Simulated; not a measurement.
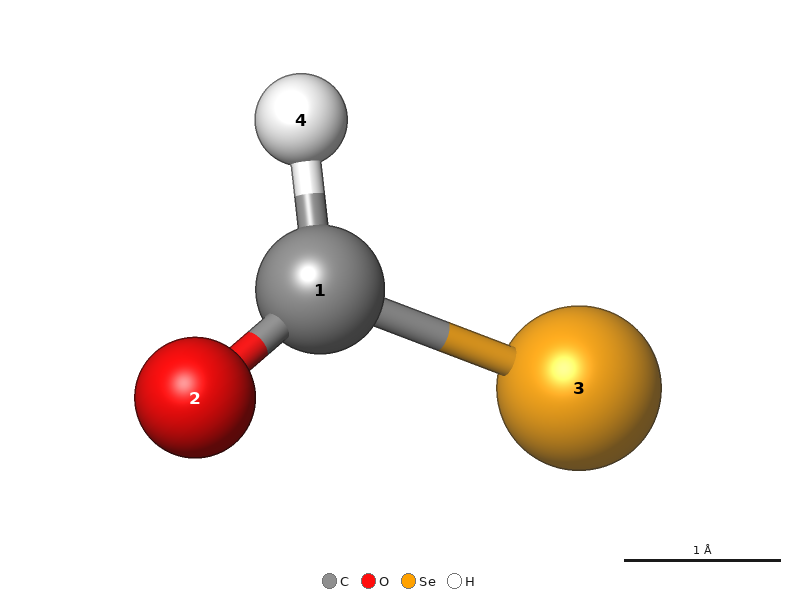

The view is orthographic, and the bar gives the scale. Charge 0, doublet. The geometry was computed by an optimisation with PBE0-D4/def2-TZVP. No frequency run is at hand to confirm it as a minimum.

Give an XYZ file in the frame of the picture: x to the right, y up, z towards the viewer, origin at the mean of the atomic positions.

```xyz
4
CHOSe
C   -0.18   0.06   0.08
O   -0.99  -0.64   0.62
Se   1.48  -0.57  -0.64
H   -0.31   1.15  -0.07
```

Timing: the PBE0-D4/def2-TZVP run behind this (4 atoms in its input) needed 44 s on 2 threads of Arm Neoverse V1. The host was shared with other jobs. The program was a development build.
